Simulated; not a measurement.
Consider Au(111).

The structure is that after relaxation.

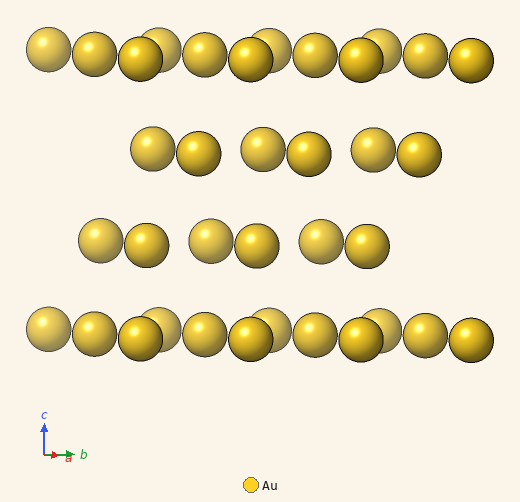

The structure (gold yellow). 2×3×1 cells are drawn. Some periodic images of atoms are drawn too.

The cell holds 4 atoms: 4 Au. Cell: a = 2.885 Å, b = 2.885 Å, c = 25.067 Å, α = 90.0°, β = 90.0°, γ = 60.0°. Vacuum lies along c.

```
Au
1.0
     2.88500    0.00000    0.00000
     1.44250    2.49848    0.00000
     0.00000    0.00000   25.06677
Au
4
Direct
  0.00000 0.00000 0.35904
  0.33333 0.33333 0.45301
  0.66667 0.66667 0.55023
  0.00000 0.00000 0.64995
```

Computed with an electronic-structure code: plane-wave DFT, PBE, built-in PAW. Settings: cutoff 420 eV, 12×12×1 k-mesh, smearing width 0.1 eV, metal Au, face 111, adsorbate Na, site fcc, 4 layers, coverage 0. Values taken over the cell's volume include its vacuum.

Running mean over 2.356 Å of the planar mean; the ramp of the sawtooth is left out.

Question: Give the electron's electrostatic potential energy less the Fermi level against z at this level of theory.

In the vacuum the potential turns flat, and its height over the Fermi level, 5.16 eV, is the work function of the face beside that plateau.

Electron's electrostatic potential energy less the Fermi level against z:

| z (Å) | electron's electrostatic potential energy less the Fermi level (eV) |
| --- | --- |
| 4 | 5.09 |
| 5 | 5.09 |
| 6 | 5.03 |
| 7 | 4.02 |
| 8 | -3.47 |
| 9 | -8.30 |
| 10 | -8.66 |
| 11 | -8.73 |
| 12 | -8.28 |
| 13 | -8.13 |
| 14 | -8.47 |
| 15 | -7.31 |
| 16 | -8.13 |
| 17 | -5.77 |
| 18 | 2.69 |
| 19 | 5.02 |
| 20 | 5.15 |
| 21 | 5.16 |
| 22 | 5.16 |

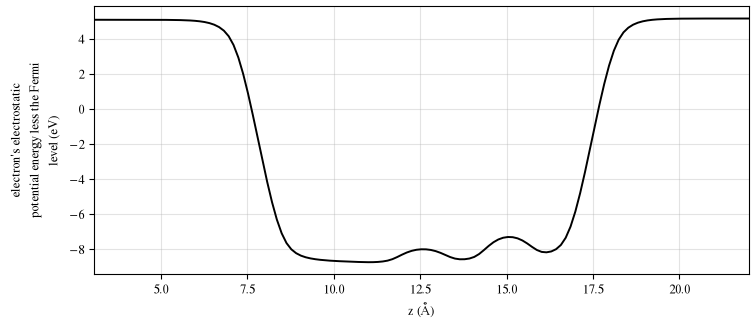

Electron's electrostatic potential energy less the Fermi level against z.

Wall times in the study that this comes from, which may hold more runs than are used here (PBE, cutoff 420 eV), all on 4 threads of Arm Neoverse V1, shared host:

| run | formula | atoms | k-mesh | wall time |
| --- | --- | --- | --- | --- |
| relaxation of atoms | Au | 4 | 12×12×1 | 17 s |
| relaxation of atoms and DOS | NaAu16 | 17 | 6×6×1 | 2.5 min |

[Logs are printed without paths, hosts, clocks, repeated set-up lines and the standing remarks that a program may print on its own settings, such as how far it seeks lower states.]

[Hosts, paths, dates, database ids (printed as entryN), source tags and the programs' standing remarks are cut or masked in the printed files.]

[Maps of the electrostatic potential energy from the program leave out the sawtooth potential of an applied field or a dipole correction, so their vacuum need not be flat; planar profiles and work functions include it.]
